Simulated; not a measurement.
**Run report: Cd$_{2}$SbAs$_{3}$, geometry relaxation (part 1 of 2)**

System: Cd$_{2}$SbAs$_{3}$ (P1, 6 atoms in the cell).
Method: DFT, PBEsol, plane waves, PAW, no spin polarisation.

The structure was built on a prototype by a generator; it need not be a known phase.

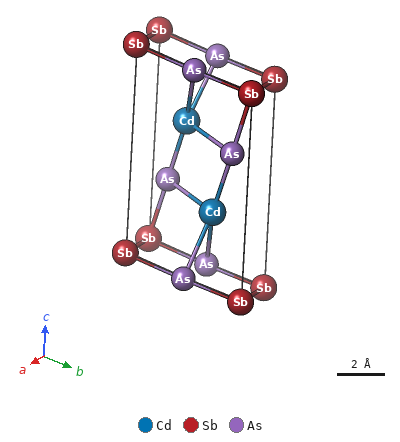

**Figure 1.** The structure as given in the input (ball-and-stick view of the reduced cell, seen slightly off an axis). An atom can appear more than once, as a periodic image.

**Summary**

- outcome: converged
- space group (tolerance 0.01 Å): P1 (1) → Imm2 (44)
- electrons treated: 100
- free energy: −37214.7809 eV
- Fermi energy: 12.319 eV
- pressure: 0.00 GPa
- final volume: 129.33 Å³
- largest force (length of the vector) at the end: 0.001 eV/Å
- final cell: a = 8.439 Å, b = 8.438 Å, c = 8.439 Å, α = 159.68°, β = 141.61°, γ = 43.82°
- hardware: 2 threads of Intel Xeon (Granite Rapids), 32 GiB of memory available, shared host
- wall time: 17 min (CPU time 33 min)
- peak memory: 1.6 GiB

**Input**
```yaml
crystal:
  lattice:
    - [-1.3690304256, 2.7736540814, 8.4665954706]
    - [1.4398072273, -2.7897410231, 8.4839215318]
    - [1.373191385, 2.7918269689, -8.472000404]
  atoms:
    - { symbol: Cd, position: [0.6607403659, 0.6841421943, 0.0070348795] }
    - { symbol: Cd, position: [0.3261598524, 0.3277101091, -0.0202540838] }
    - { symbol: Sb, position: [-0.0072391461, 0.0227970607, 0.011029777] }
    - { symbol: As, position: [0.8250923341, 0.8667476204, 0.021857157] }
    - { symbol: As, position: [0.1668238356, 0.1480374034, -0.0247258828] }
    - { symbol: As, position: [0.5015525755, 0.0318827373, 0.5226303176] }
kpoints:
  mp_grid: { grid: [8, 8, 8] }
hamiltonian:
  xc: pbesol
scf:
  occupations: { method: fermi_dirac, width: 0.05 }
relax:
  f_tol: 0.01
  cell: {}
  max_steps: 120
```

Launch command:
```bash
dft run input.yaml --threads 2 --pin off --max-ram 2211MiB --backend cpu --events-out ev --progress --plain --runs-dir out
```

**What the program printed**
```
basis.fft_grid_basis auto: the FFT boxes are laid along the combinations [[1, 0, 1], [0, 1, 1], [-1, 0, 0]] of the cell's own vectors, 5.565, 2.813 and 9.014 Å long. The dense box has 40×20×64 points. Along the cell's own vectors, as sized, it would have 64×64×64, 5.12 times as many. basis.fft_grid_basis: typed keeps the cell's own vectors: state it where this run's energies or levels are differenced outside the engine with another run's, or held beside a run that keeps those vectors.
Engine: dft, x86_64-unknown-linux-gnu
Pseudopotentials: kind: paw
Pseudopotential: Cd, paw, valence charge 20, recommended cutoff 420 eV (normal), Cd.paw
Pseudopotential: Sb, paw, valence charge 15, recommended cutoff 420 eV (normal), Sb.paw
Pseudopotential: As, paw, valence charge 15, recommended cutoff 420 eV (normal), As.paw
Functional definition: PBEsol
  exchange = pbesol_x
  correlation = pbesol_c
Crystal: 6 atoms, lattice volume = 132.683 Å³
Basis set: ecut = 420 eV, 2589 PW (Γ), FFT grids on a1+a3, a2+a3, −a1, exchange–correlation on 80×40×128 points (8 copies of the dense FFT grid, shifted against one another)
Bands: 60, of which v1, the nominal top of the filled ones, is band 50 counted from 1 (49 counted from 0)
Symmetry: 1 space group operations
Space group: P1 (ITA 1), of the structure as read, at distance tolerance 5.1e-5 Å
k-points: 260 of 512 (time reversal used)
Non-local potential: Cd, projectors of the file, l = 0: 3, l = 1: 2, l = 2: 2, l = 3: 1
Non-local potential: Sb, projectors of the file, l = 0: 2, l = 1: 2, l = 2: 2, l = 3: 2
Non-local potential: As, projectors of the file, l = 0: 2, l = 1: 2, l = 2: 3, l = 3: 1
PAW form: soft (Blöchl's): semilocal exchange-correlation on the pseudo side does not see the compensation charge
PAW frozen core: Cd, regenerated for the run's functional, and the local potential with it (the file was generated under x = pbe(κ = 0.804, μ = 0.2195149727645171), c = pbe(β = 0.06672455060314922))
PAW frozen core: Sb, regenerated for the run's functional, and the local potential with it (the file was generated under x = pbe(κ = 0.804, μ = 0.2195149727645171), c = pbe(β = 0.06672455060314922))
PAW frozen core: As, regenerated for the run's functional, and the local potential with it (the file was generated under x = pbe(κ = 0.804, μ = 0.2195149727645171), c = pbe(β = 0.06672455060314922))
PAW one-centre angular grid: Cd, 590 points (default); XC on 64 Gauss nodes
PAW one-centre angular grid: Sb, 590 points (default); XC on 64 Gauss nodes
PAW one-centre angular grid: As, 590 points (default); XC on 64 Gauss nodes
Initial density: superposition of atomic densities (neutral atoms: chi_scale 0, normalization atom), corrected by the library's trained network
Initial wavefunctions: pseudopotential atomic-orbital guess
Functional: x = pbesol(κ = 0.804, μ = 0.12345679012345678), c = pbesol(β = 0.046)
SCF iter   1: F=—  HF=-37214.406888 eV  |F-HF|=—  |Δ(HF+E_count)|=         —  Δρ=5.47e-3  dr2=3.55e-2  ethr=1.77e-3  ⟨swp⟩=6.5  Hψ=54819  notcnv=0  defer=50
preconditioner: auto → Kerker (q_TF=auto, 2.603 Å⁻¹)  [metal: Δε(μ)=0.014 eV  Ē_g=10.514 eV  σ=0.050 eV  W_gap=0.07  n_scr=36 (ndim 8)  ℏωp=21.4 eV  f_vac=0.000  D(μ)=3.14/eV (n_scr^D=12)]
SCF iter   2: F=—  HF=-37214.397529 eV  |F-HF|=—  |Δ(HF+E_count)|=   9.36e-3  Δρ=2.73e-3  dr2=1.02e-2  ethr=3.55e-5  ⟨swp⟩=2.0  Hψ=22493  notcnv=0  defer=388
SCF iter   3: F=—  HF=-37214.394635 eV  |F-HF|=—  |Δ(HF+E_count)|=   2.89e-3  Δρ=7.98e-4  dr2=1.14e-3  ethr=1.02e-5  ⟨swp⟩=2.3  Hψ=19830  notcnv=0  defer=388
SCF iter   4: F=—  HF=-37214.394351 eV  |F-HF|=—  |Δ(HF+E_count)|=   2.85e-4  Δρ=2.03e-4  dr2=7.88e-5  ethr=1.14e-6  ⟨swp⟩=2.0  Hψ=25904  notcnv=0  defer=388
SCF iter   5: F=—  HF=-37214.394334 eV  |F-HF|=—  |Δ(HF+E_count)|=   1.65e-5  Δρ=1.09e-4  dr2=2.60e-5  ethr=7.88e-8  ⟨swp⟩=2.0  Hψ=20976  notcnv=0  defer=388
SCF iter   6: F=—  HF=-37214.394333 eV  |F-HF|=—  |Δ(HF+E_count)|=   1.10e-6  Δρ=2.78e-5  dr2=1.73e-6  ethr=2.60e-8  ⟨swp⟩=2.0  Hψ=24588  notcnv=0  defer=388
SCF iter   7: F=—  HF=-37214.394333 eV  |F-HF|=—  |Δ(HF+E_count)|=   1.17e-7  Δρ=9.58e-6  dr2=4.11e-7  ethr=1.73e-9  ⟨swp⟩=2.0  Hψ=24564  notcnv=0  defer=388
SCF iter   8: F=-37214.394333 eV  HF=-37214.394333 eV  |F-HF|=5.86e-8  |Δ(HF+E_count)|=   8.25e-8  Δρ=4.78e-6  dr2=6.21e-8  ethr=1.00e-10  ⟨swp⟩=4.2  Hψ=52244  notcnv=0
SCF 1 converged in 8 iterations: F = -37214.394333 eV  dr2 = 6.21e-8
  greatest PAW one-centre occupation: 1.000 electrons in one spin orbital (limit 2), on the Cd atom at site 0 (counted from 0), in its partial waves of l = 0
relax step   1: F+E_penalty+E_count = -37214.39433290 eV  Δ(F+E_penalty+E_count) = +0.000e0 eV  max|allowed force component| = 1.672e-1 eV/Å  Δτ_max = 0.0000 Å  P = -0.394 GPa  Ω = 132.683 Å³  (8 SCF iters, dr2 threshold 1.00e-7 eV, accepted)
Crystal: 6 atoms, lattice volume = 128.413 Å³
Basis set: ecut = 420 eV, 2511 PW (Γ), FFT grids on a1+a3, a2+a3, −a1, exchange–correlation on 80×40×128 points (8 copies of the dense FFT grid, shifted against one another)
Initial density: handed on by an earlier stage of this run
Initial wavefunctions: those handed on with the density
iter 1 solved again at ethr=1.31e-4 eV; its pass at ethr=3.10e-3 eV (dr2=1.31e-1 eV) is discarded
SCF iter   1: F=—  HF=-37214.524592 eV  |F-HF|=—  |Δ(HF+E_count)|=         —  Δρ=7.83e-3  dr2=1.33e-1  ethr=1.31e-4  ⟨swp⟩=1.9  Hψ=82939  notcnv=0
preconditioner: auto → Kerker (q_TF=auto, 2.617 Å⁻¹)  [metal: Δε(μ)=0.007 eV  Ē_g=10.669 eV  σ=0.050 eV  W_gap=0.04  n_scr=44 (ndim 8)  ℏωp=21.7 eV  f_vac=0.000  D(μ)=2.66/eV (n_scr^D=12)]
SCF iter   2: F=—  HF=-37214.506581 eV  |F-HF|=—  |Δ(HF+E_count)|=   1.80e-2  Δρ=4.31e-3  dr2=5.35e-2  ethr=1.31e-4  ⟨swp⟩=2.0  Hψ=17951  notcnv=0
SCF iter   3: F=—  HF=-37214.498479 eV  |F-HF|=—  |Δ(HF+E_count)|=   8.10e-3  Δρ=9.41e-4  dr2=3.14e-3  ethr=5.35e-5  ⟨swp⟩=2.1  Hψ=23040  notcnv=0
SCF iter   4: F=—  HF=-37214.498049 eV  |F-HF|=—  |Δ(HF+E_count)|=   4.31e-4  Δρ=3.97e-4  dr2=7.37e-4  ethr=3.14e-6  ⟨swp⟩=2.0  Hψ=25982  notcnv=0
SCF iter   5: F=—  HF=-37214.497732 eV  |F-HF|=—  |Δ(HF+E_count)|=   3.17e-4  Δρ=2.27e-4  dr2=2.23e-4  ethr=7.37e-7  ⟨swp⟩=2.0  Hψ=26546  notcnv=0
SCF iter   6: F=—  HF=-37214.497717 eV  |F-HF|=—  |Δ(HF+E_count)|=   1.44e-5  Δρ=9.31e-5  dr2=1.63e-5  ethr=2.23e-7  ⟨swp⟩=2.0  Hψ=16629  notcnv=0
SCF iter   7: F=—  HF=-37214.497715 eV  |F-HF|=—  |Δ(HF+E_count)|=   2.25e-6  Δρ=3.87e-5  dr2=2.14e-6  ethr=1.63e-8  ⟨swp⟩=2.0  Hψ=26536  notcnv=0
SCF iter   8: F=-37214.497714 eV  HF=-37214.497715 eV  |F-HF|=5.56e-7  |Δ(HF+E_count)|=   4.03e-7  Δρ=1.22e-5  dr2=4.10e-7  ethr=6.00e-10  ⟨swp⟩=4.6  Hψ=58874  notcnv=0
SCF 2 converged in 8 iterations: F = -37214.497714 eV  dr2 = 4.10e-7
relax step   2: F+E_penalty+E_count = -37214.49771427 eV  Δ(F+E_penalty+E_count) = -1.034e-1 eV  max|allowed force component| = 1.798e-1 eV/Å  Δτ_max = 0.1444 Å  P = +1.275 GPa  Ω = 128.413 Å³  energy of the carried Pulay correction = +9.305e-4 eV  (8 SCF iters, dr2 threshold 6.00e-7 eV, accepted)
[... from here on the SCF iterations and repeated set-up lines of each step are left out, up to the last step ...]
SCF 3 converged in 7 iterations: F = -37214.533901 eV  dr2 = 3.54e-7
relax step   3: F+E_penalty+E_count = -37214.53390097 eV  Δ(F+E_penalty+E_count) = -3.619e-2 eV  max|allowed force component| = 3.071e-2 eV/Å  Δτ_max = 0.0510 Å  P = -0.465 GPa  Ω = 131.449 Å³  energy of the carried Pulay correction = +2.658e-4 eV  (7 SCF iters, dr2 threshold 6.00e-7 eV, accepted)
SCF 4 converged in 7 iterations: F = -37214.545805 eV  dr2 = 2.33e-7
relax step   4: F+E_penalty+E_count = -37214.54580548 eV  Δ(F+E_penalty+E_count) = -1.190e-2 eV  max|allowed force component| = 1.078e-1 eV/Å  Δτ_max = 0.1565 Å  P = +0.922 GPa  Ω = 129.161 Å³  energy of the carried Pulay correction = +7.654e-4 eV  (7 SCF iters, dr2 threshold 6.00e-7 eV, accepted)
SCF 5 converged in 7 iterations: F = -37214.555044 eV  dr2 = 9.62e-8
relax step   5: F+E_penalty+E_count = -37214.55504408 eV  Δ(F+E_penalty+E_count) = -9.239e-3 eV  max|allowed force component| = 6.314e-2 eV/Å  Δτ_max = 0.0614 Å  P = +0.619 GPa  Ω = 129.803 Å³  energy of the carried Pulay correction = +6.244e-4 eV  (7 SCF iters, dr2 threshold 6.00e-7 eV, accepted)
SCF 6 converged in 8 iterations: F = -37214.575876 eV  dr2 = 1.60e-7
relax step   6: F+E_penalty+E_count = -37214.57587581 eV  Δ(F+E_penalty+E_count) = -2.083e-2 eV  max|allowed force component| = 6.632e-2 eV/Å  Δτ_max = 0.2000 Å  P = -0.327 GPa  Ω = 132.208 Å³  energy of the carried Pulay correction = +1.021e-4 eV  (8 SCF iters, dr2 threshold 6.00e-7 eV, accepted)
SCF 7 converged in 7 iterations: F = -37214.600408 eV  dr2 = 1.96e-7
relax step   7: F+E_penalty+E_count = -37214.60040760 eV  Δ(F+E_penalty+E_count) = -2.453e-2 eV  max|allowed force component| = 1.125e-1 eV/Å  Δτ_max = 0.1993 Å  P = -0.428 GPa  Ω = 132.851 Å³  energy of the carried Pulay correction = -3.590e-5 eV  (7 SCF iters, dr2 threshold 6.00e-7 eV, accepted)
SCF 8 converged in 8 iterations: F = -37214.624909 eV  dr2 = 1.37e-7
relax step   8: F+E_penalty+E_count = -37214.62490947 eV  Δ(F+E_penalty+E_count) = -2.450e-2 eV  max|allowed force component| = 2.436e-1 eV/Å  Δτ_max = 0.1950 Å  P = -0.440 GPa  Ω = 132.892 Å³  energy of the carried Pulay correction = -4.456e-5 eV  (8 SCF iters, dr2 threshold 6.00e-7 eV, accepted)
SCF 9 converged in 8 iterations: F = -37214.641057 eV  dr2 = 1.39e-7
relax step   9: F+E_penalty+E_count = -37214.64105733 eV  Δ(F+E_penalty+E_count) = -1.615e-2 eV  max|allowed force component| = 1.573e-1 eV/Å  Δτ_max = 0.1961 Å  P = -0.055 GPa  Ω = 131.273 Å³  energy of the carried Pulay correction = +3.039e-4 eV  (8 SCF iters, dr2 threshold 6.00e-7 eV, accepted)
SCF 10 converged in 8 iterations: F = -37214.636805 eV  dr2 = 1.37e-7
relax step  10: F+E_penalty+E_count = -37214.63680463 eV  Δ(F+E_penalty+E_count) = +4.253e-3 eV  max|allowed force component| = 1.976e-1 eV/Å  Δτ_max = 0.1930 Å  P = +0.667 GPa  Ω = 128.974 Å³  energy of the carried Pulay correction = +8.067e-4 eV  (8 SCF iters, dr2 threshold 6.00e-7 eV, rejected (line search))
SCF 11 converged in 12 iterations: F = -37214.656070 eV  dr2 = 1.27e-11
relax step  11: F+E_penalty+E_count = -37214.65606992 eV  Δ(F+E_penalty+E_count) = -1.501e-2 eV  max|allowed force component| = 6.707e-2 eV/Å  Δτ_max = 0.0928 Å  P = +0.140 GPa  Ω = 130.357 Å³  energy of the carried Pulay correction = +5.032e-4 eV  (12 SCF iters, accepted)
SCF 12 converged in 7 iterations: F = -37214.667039 eV  dr2 = 1.78e-7
relax step  12: F+E_penalty+E_count = -37214.66703939 eV  Δ(F+E_penalty+E_count) = -1.097e-2 eV  max|allowed force component| = 8.637e-2 eV/Å  Δτ_max = 0.1000 Å  P = +0.172 GPa  Ω = 129.808 Å³  energy of the carried Pulay correction = +6.233e-4 eV  (7 SCF iters, dr2 threshold 6.00e-7 eV, accepted)
SCF 13 converged in 7 iterations: F = -37214.681800 eV  dr2 = 2.79e-7
relax step  13: F+E_penalty+E_count = -37214.68179961 eV  Δ(F+E_penalty+E_count) = -1.476e-2 eV  max|allowed force component| = 4.143e-2 eV/Å  Δτ_max = 0.1500 Å  P = +0.105 GPa  Ω = 129.527 Å³  energy of the carried Pulay correction = +6.848e-4 eV  (7 SCF iters, dr2 threshold 6.00e-7 eV, accepted)
SCF 14 converged in 8 iterations: F = -37214.702875 eV  dr2 = 1.04e-7
relax step  14: F+E_penalty+E_count = -37214.70287472 eV  Δ(F+E_penalty+E_count) = -2.108e-2 eV  max|allowed force component| = 5.514e-2 eV/Å  Δτ_max = 0.2000 Å  P = -0.167 GPa  Ω = 129.969 Å³  energy of the carried Pulay correction = +5.879e-4 eV  (8 SCF iters, dr2 threshold 2.17e-7 eV, accepted)
SCF 15 converged in 7 iterations: F = -37214.705977 eV  dr2 = 2.53e-7
relax step  15: F+E_penalty+E_count = -37214.70597655 eV  Δ(F+E_penalty+E_count) = -3.102e-3 eV  max|allowed force component| = 6.275e-2 eV/Å  Δτ_max = 0.1908 Å  P = +0.232 GPa  Ω = 129.426 Å³  energy of the carried Pulay correction = +7.071e-4 eV  (7 SCF iters, dr2 threshold 5.05e-7 eV, accepted)
SCF 16 converged in 8 iterations: F = -37214.754452 eV  dr2 = 2.70e-7
relax step  16: F+E_penalty+E_count = -37214.75445239 eV  Δ(F+E_penalty+E_count) = -4.848e-2 eV  max|allowed force component| = 9.098e-2 eV/Å  Δτ_max = 0.2000 Å  P = -0.019 GPa  Ω = 129.534 Å³  energy of the carried Pulay correction = +6.834e-4 eV  (8 SCF iters, dr2 threshold 6.00e-7 eV, accepted)
SCF 17 converged in 8 iterations: F = -37214.755495 eV  dr2 = 1.03e-7
relax step  17: F+E_penalty+E_count = -37214.75549533 eV  Δ(F+E_penalty+E_count) = -1.043e-3 eV  max|allowed force component| = 1.902e-1 eV/Å  Δτ_max = 0.1742 Å  P = -0.407 GPa  Ω = 130.419 Å³  energy of the carried Pulay correction = +4.896e-4 eV  (8 SCF iters, dr2 threshold 6.00e-7 eV, accepted)
SCF 18 converged in 8 iterations: F = -37214.772006 eV  dr2 = 8.80e-8
relax step  18: F+E_penalty+E_count = -37214.77200634 eV  Δ(F+E_penalty+E_count) = -1.651e-2 eV  max|allowed force component| = 1.217e-1 eV/Å  Δτ_max = 0.1569 Å  P = +0.344 GPa  Ω = 128.659 Å³  energy of the carried Pulay correction = +8.762e-4 eV  (8 SCF iters, dr2 threshold 6.00e-7 eV, accepted)
SCF 19 converged in 6 iterations: F = -37214.779248 eV  dr2 = 2.24e-7
relax step  19: F+E_penalty+E_count = -37214.77924819 eV  Δ(F+E_penalty+E_count) = -7.242e-3 eV  max|allowed force component| = 5.787e-2 eV/Å  Δτ_max = 0.0539 Å  P = -0.228 GPa  Ω = 129.762 Å³  energy of the carried Pulay correction = +6.333e-4 eV  (6 SCF iters, dr2 threshold 6.00e-7 eV, accepted)
SCF 20 converged in 6 iterations: F = -37214.781242 eV  dr2 = 2.29e-7
relax step  20: F+E_penalty+E_count = -37214.78124199 eV  Δ(F+E_penalty+E_count) = -1.994e-3 eV  max|allowed force component| = 1.165e-2 eV/Å  Δτ_max = 0.0232 Å  P = +0.037 GPa  Ω = 129.278 Å³  energy of the carried Pulay correction = +7.396e-4 eV  (6 SCF iters, dr2 threshold 2.82e-7 eV, accepted)
SCF 21 converged in 7 iterations: F = -37214.781333 eV  dr2 = 2.24e-9
relax step  21: F+E_penalty+E_count = -37214.78133262 eV  Δ(F+E_penalty+E_count) = -9.063e-5 eV  max|allowed force component| = 1.348e-3 eV/Å  Δτ_max = 0.0058 Å  P = +0.002 GPa  Ω = 129.328 Å³  energy of the carried Pulay correction = +7.286e-4 eV  (7 SCF iters, dr2 threshold 1.69e-8 eV, accepted)
Basis set: ecut = 420 eV, 2535 PW (Γ), FFT grids on a1+a3, a2+a3, −a1, exchange–correlation on 80×40×120 points (8 copies of the dense FFT grid, shifted against one another)
Initial wavefunctions: pseudopotential atomic-orbital guess (no wavefunctions were taken with the density)
iter 1 solved again at ethr=3.20e-8 eV; its pass at ethr=3.10e-3 eV (dr2=3.20e-5 eV) is discarded
SCF iter   1: F=—  HF=-37214.780890 eV  |F-HF|=—  |Δ(HF+E_count)|=         —  Δρ=1.04e-4  dr2=1.82e-6  ethr=3.20e-8  ⟨swp⟩=4.0  Hψ=96769  notcnv=0
preconditioner: auto → Kerker (q_TF=auto, 2.614 Å⁻¹)  [metal: Δε(μ)=0.013 eV  Ē_g=10.635 eV  σ=0.050 eV  W_gap=0.06  n_scr=44 (ndim 8)  ℏωp=21.7 eV  f_vac=0.000  D(μ)=1.91/eV (n_scr^D=8)]
SCF iter   2: F=—  HF=-37214.780902 eV  |F-HF|=—  |Δ(HF+E_count)|=   1.20e-5  Δρ=5.50e-5  dr2=5.30e-7  ethr=1.82e-9  ⟨swp⟩=2.9  Hψ=30690  notcnv=0
SCF iter   3: F=—  HF=-37214.780903 eV  |F-HF|=—  |Δ(HF+E_count)|=   1.21e-6  Δρ=7.71e-6  dr2=1.28e-8  ethr=5.30e-10  ⟨swp⟩=2.5  Hψ=26422  notcnv=0
SCF iter   4: F=—  HF=-37214.780903 eV  |F-HF|=—  |Δ(HF+E_count)|=   1.67e-8  Δρ=1.27e-6  dr2=1.46e-9  ethr=1.28e-11  ⟨swp⟩=2.0  Hψ=27874  notcnv=0
SCF iter   5: F=—  HF=-37214.780903 eV  |F-HF|=—  |Δ(HF+E_count)|=  2.91e-11  Δρ=5.42e-7  dr2=3.55e-10  ethr=1.46e-12  ⟨swp⟩=2.2  Hψ=27739  notcnv=0
SCF iter   6: F=-37214.780903 eV  HF=-37214.780903 eV  |F-HF|=1.46e-11  |Δ(HF+E_count)|=  1.46e-11  Δρ=1.09e-7  dr2=3.37e-11  ethr=1.00e-12  ⟨swp⟩=3.4  Hψ=53314  notcnv=0
SCF 22 converged in 6 iterations: F = -37214.780903 eV  dr2 = 3.37e-11
relax step  22: F+E_penalty+E_count = -37214.78090344 eV  Δ(F+E_penalty+E_count) = +4.292e-4 eV  max|allowed force component| = 1.231e-3 eV/Å  Δτ_max = 0.0000 Å  P = +0.004 GPa  Ω = 129.328 Å³  stress off target by 1.38e-2 GPa  SCF on the basis re-selected at this cell (its energy is not comparable with the rows above)  (6 SCF iters)
```

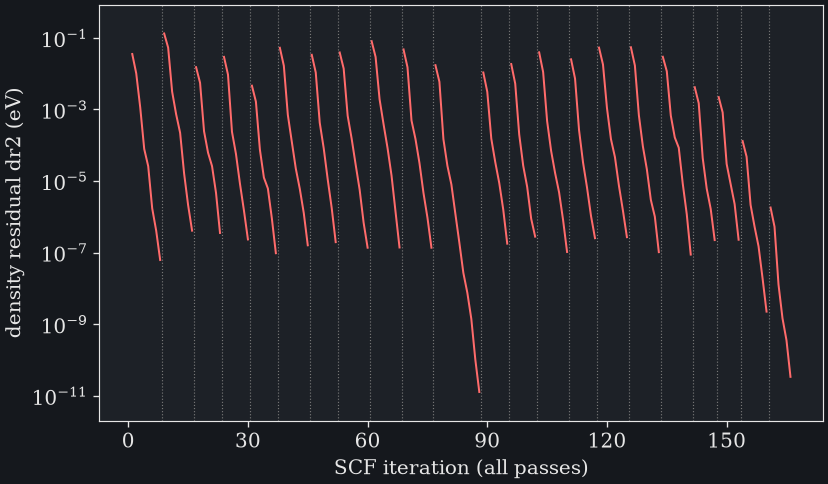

**Figure 2.** Convergence of the self-consistent field: density residual dr2 against the SCF iteration. The dotted lines part the SCF passes of the relaxation: geometry steps, rejected trials and re-solves on a re-selected basis. The 22 passes take 6 to 12 iterations each, 166 in all.

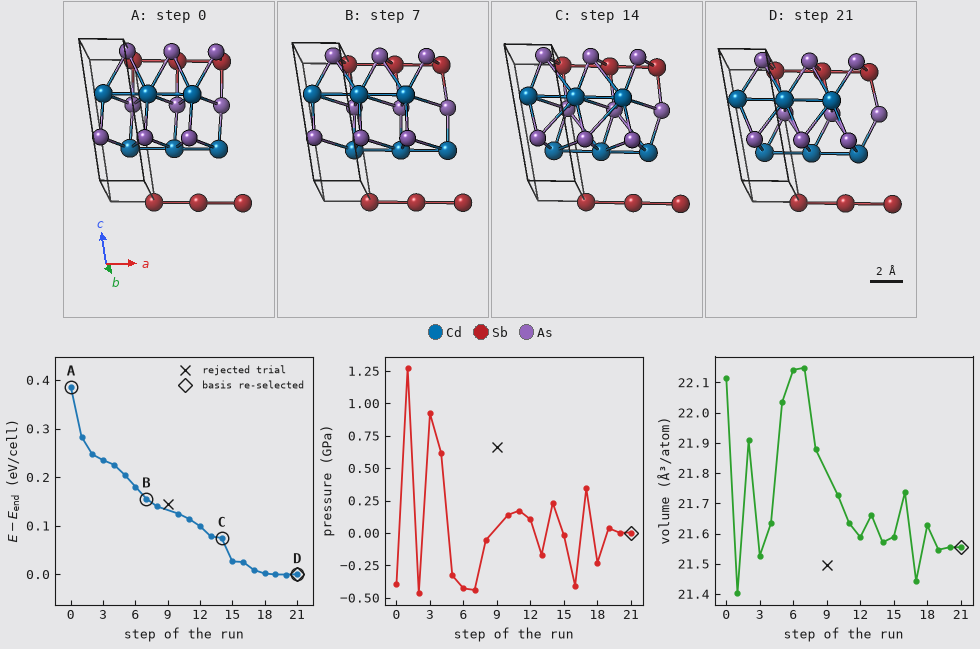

**Figure 3.** Frames of the relaxation (ball-and-stick view of the reduced cell, repeated 3 × 1 × 1, seen at an oblique angle) above the curves, on which the letters mark them (the first geometry is step 0 here and step 1 in the log).
